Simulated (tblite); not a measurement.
# SiNH4O3 (SMILES N[Si]([O])(O)O): GFN2-xTB

Aim: the energy change on altering one bond length of SiNH4O3 at GFN2-xTB, from 2 runs. 

The calculation is run with tblite 0.8.0.

## (1) The system as given

SiNH4O3 has 9 atoms, charge 0, and is taken as a doublet. SMILES: `N[Si]([O])(O)O`. The shape was relaxed beforehand at GFN2-xTB. This is one conformer, not always the lowest.

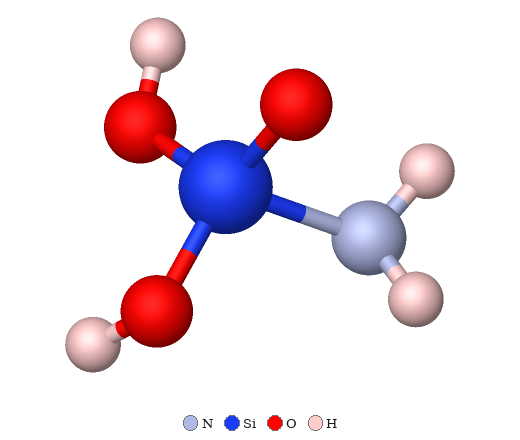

Viewed from a chosen angle; nitrogen light blue, silicon blue, oxygen red, hydrogen pink.

## (2) The harmonic vibrations at GFN2-xTB

File input.xyz:

```xyz
9

N     -0.425665     0.759635    -1.045295
Si     0.373008    -0.193751     0.260160
O      1.667712     0.669606     0.153734
O      0.376636    -1.720262    -0.260073
O     -0.578480    -0.150025     1.577227
H     -0.472430     1.758121    -0.910964
H     -0.075326     0.555616    -1.969160
H     -0.294944    -2.309958     0.072701
H     -0.570520     0.631028     2.121680
```

File job.py:

```python
"""GFN2-xTB harmonic vibrations"""
import json
import numpy as np
from tblite.interface import Calculator
from tblite.interface import symbols_to_numbers
from ase.data import atomic_masses

symbols = list(map(str, np.loadtxt("input.xyz", skiprows=2, usecols=0, dtype=str, ndmin=1)))
numbers = np.array(symbols_to_numbers(symbols))
positions = np.loadtxt("input.xyz", skiprows=2, usecols=(1, 2, 3), ndmin=2) / 0.52917721

calculator = Calculator("GFN2-xTB", numbers, positions, charge=0, uhf=1)
calculator.set("verbosity", 0)
calculator.set("accuracy", 0.01)
calculator.add("spin-polarization", 1.0)
res = calculator.singlepoint()
h = 0.005  # bohr
n = positions.size
H, D = np.zeros((n, n)), np.zeros((n, 3))
for a in range(n):
    g, d = [], []
    for sign in (1, -1):
        x = positions.ravel().copy()
        x[a] += sign * h
        calculator.update(x.reshape(-1, 3))
        y = calculator.singlepoint()
        g.append(y.get('gradient').ravel())
        d.append(y.get('dipole'))
    H[a], D[a] = (g[0] - g[1]) / (2 * h), (d[0] - d[1]) / (2 * h)
mass = np.repeat(atomic_masses[numbers], 3)
H = (H + H.T) / 2 / np.sqrt(np.outer(mass, mass))
# project out translations and rotations
com = positions - atomic_masses[numbers] @ positions / atomic_masses[numbers].sum()
T = [np.tile(v, len(numbers)) for v in np.eye(3)] + [np.cross(com, v).ravel() for v in np.eye(3)]
U, sv, _ = np.linalg.svd((np.array(T) * np.sqrt(mass)).T)
Q = U[:, (sv > 1e-3 * sv.max()).sum():]
w, V = np.linalg.eigh(Q.T @ H @ Q)
freq = np.sign(w) * np.sqrt(np.abs(w)) * 5140.487
inten = (((Q @ V).T / np.sqrt(mass)) @ D) ** 2
inten = inten.sum(axis=1) * 974.88
print(f"E = {res.get('energy'):.8f} Eh, max gradient {np.abs(res.get('gradient')).max():.2e} Eh/bohr")
print("mode   frequency/cm^-1   IR/(km/mol)")
for i, (v, s) in enumerate(zip(freq, inten), 1):
    print(f"{i:4d} {v:14.2f} {s:14.3f}")
zpe = freq[freq > 0].sum() / 2 / 219474.63
print(f"imaginary modes: {(freq < -10).sum()}, zero-point energy {zpe:.6f} Eh = {zpe * 627.5095:.4f} kcal/mol")
out = {k: np.asarray(res.get(k)).tolist() for k in ("energy", "gradient", "charges", "dipole", "orbital-energies", "orbital-occupations")}
out.update(symbols=symbols, positions=(positions * 0.529177210903).tolist(), frequencies=freq.tolist(), intensities=inten.tolist(), zpe=zpe)
json.dump(out, open("results.json", "w"))
```

Run with:

```console
$ python job.py
```

What it wrote:

```text
E = -18.95716525 Eh, max gradient 2.90e-05 Eh/bohr
mode   frequency/cm^-1   IR/(km/mol)
   1         165.37         20.897
   2         211.65          2.755
   3         221.17         10.033
   4         276.59         14.175
   5         289.71         56.821
   6         303.10         77.250
   7         314.05         57.541
   8         332.85        197.791
   9         638.50         75.473
  10         691.85        142.848
  11         744.00         23.302
  12         820.63         81.143
  13         843.20         69.013
  14         866.08        289.258
  15         960.67        336.938
  16        1161.55        295.736
  17        1452.64         56.874
  18        3453.63         16.280
  19        3497.03          3.438
  20        3677.87         38.728
  21        3703.32         27.297
imaginary modes: 0, zero-point energy 0.056101 Eh = 35.2039 kcal/mol
```

Run time: 1.4 s. Hardware: 1 thread of Intel Xeon at 2.50GHz (Skylake/Cascade Lake), shared host.

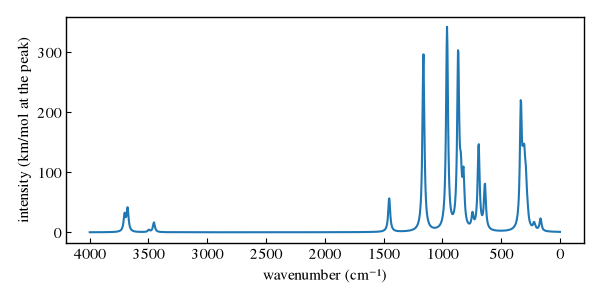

Harmonic infrared spectrum, unscaled, lines broadened by 10 cm⁻¹.

## (3) The distorted shape: energy and gradient at GFN2-xTB

File job.py:

```python
import json
import numpy as np
from ase import Atom, Atoms
from tblite.ase import TBLite
from ase.units import kcal, mol as mol_
from ase.units import Debye

system = Atoms([
    Atom("N", (-1.079010, 0.333213, -0.988972)),
    Atom("Si", (-0.274850, -0.623227, 0.310188)),
    Atom("O", (1.668170, 0.671110, 0.155180)),
    Atom("O", (-0.274300, -2.147767, -0.217672)),
    Atom("O", (-1.220040, -0.589477, 1.631858)),
    Atom("H", (-1.092500, 1.333503, -0.861842)),
    Atom("H", (-0.742420, 0.114503, -1.914422)),
    Atom("H", (-0.932590, -2.741937, 0.133148)),
    Atom("H", (-1.233750, 0.198593, 2.165888)),
])
start = system.get_positions()

system.calc = TBLite(
    method="GFN2-xTB",
    charge=0,
    multiplicity=2,
    accuracy=0.1,
    spin_polarization=1.0,
)
print(f"Energy: {system.get_potential_energy() / (kcal / mol_):.6f} kcal/mol")
print(f"Dipole: {np.linalg.norm(system.get_dipole_moment()) / Debye:.4f} D")
print("Charges:", np.round(system.get_charges(), 4))
print("Forces (eV/angstrom):")
for a, F in zip(system, system.get_forces()):
    print(f"{a.symbol:<2} {F[0]:11.6f} {F[1]:11.6f} {F[2]:11.6f}")
json.dump(dict(energy=system.get_potential_energy(), forces=system.get_forces().tolist(), dipole=system.get_dipole_moment().tolist(), charges=system.get_charges().tolist(),
               symbols=system.get_chemical_symbols(), start=start.tolist(), final=system.positions.tolist()), open("results.json", "w"))
```

Run with:

```console
$ python job.py
```

What it wrote:

```text
------------------------------------------------------------
  cycle        total energy    energy error   density error
------------------------------------------------------------
      1     -17.90355184963  -1.8014512E+01   2.6067407E-01
      2     -18.24149734737  -3.3794550E-01   2.7729689E-01
      3     -18.79957977256  -5.5808243E-01   1.2105202E-01
      4     -18.82747915949  -2.7899387E-02   8.2531423E-02
      5     -18.83438321002  -6.9040505E-03   5.5484977E-02
      6     -18.82994628556   4.4369245E-03   2.8979085E-02
      7     -18.83920517373  -9.2588882E-03   1.1143029E-02
      8     -18.83947475018  -2.6957645E-04   3.3025475E-03
      9     -18.83958843691  -1.1368673E-04   1.9929180E-03
     10     -18.83959471305  -6.2761394E-06   1.0249630E-03
     11     -18.83959653762  -1.8245689E-06   6.7432346E-04
     12     -18.83959699388  -4.5626292E-07   3.9834119E-04
     13     -18.83959722388  -2.2999803E-07   2.1766897E-04
     14     -18.83959745477  -2.3089458E-07   8.6990270E-05
     15     -18.83959746222  -7.4447364E-09   3.6536892E-05
     16     -18.83959746581  -3.5924188E-09   1.5841556E-05
     17     -18.83959746621  -3.9933212E-10   6.2911228E-06
     18     -18.83959746637  -1.6002843E-10   2.2217891E-06
     19     -18.83959746638  -5.0164317E-12   5.7599576E-07
------------------------------------------------------------

 total:                                   0.021 sec
Energy: -11822.025894 kcal/mol
Dipole: 4.2856 D
Charges: [-0.3759  0.6617 -0.4672 -0.4194 -0.4257  0.1795  0.1831  0.3395  0.3245]
Forces (eV/angstrom):
N     0.925594   -0.928052    1.400264
Si    0.507090    2.328242   -2.156211
O    -2.833499   -2.072515    0.530714
O     0.535968    0.441652    0.173930
O     0.913353    0.152468   -0.135748
H     0.048422    0.016890   -0.056247
H     0.021200    0.076469   -0.001164
H    -0.022289   -0.100018    0.124409
H    -0.095839    0.084863    0.120054
```

It took 0.42 s on 1 thread of Intel Xeon at 2.50GHz (Skylake/Cascade Lake), shared host.

## (4) Summary of results

Level: GFN2-xTB.

| quantity | value |
| --- | --- |
| first shape: total energy | -18.95717 Eh |
| first shape: dipole moment | 3.45 D |
| first shape: HOMO energy (α spin) | -11.60 eV |
| first shape: LUMO energy (α spin) | -2.54 eV |
| first shape: largest force on an atom | 0.002 eV/Å |
| first shape: lowest harmonic wavenumber | 165 cm⁻¹ |
| first shape: highest harmonic wavenumber | 3703 cm⁻¹ |
| first shape: zero-point energy | 147.3 kJ/mol |
| distorted shape: total energy | -18.83960 Eh |
| distorted shape: dipole moment | 4.29 D |
| distorted shape: largest force on an atom | 3.550 eV/Å |
| energy change with the Si2–O3 bond stretched from 1.560 to 2.340 Å | 3.199 eV |

With the Si2–O3 bond stretched from 1.560 to 2.340 Å the energy rises by 3.20 eV (74 kcal/mol). All 21 modes are real, so the shape is a minimum at this level. Mulliken charges (first shape) run from -0.47 on O5 to +0.64 on Si2.
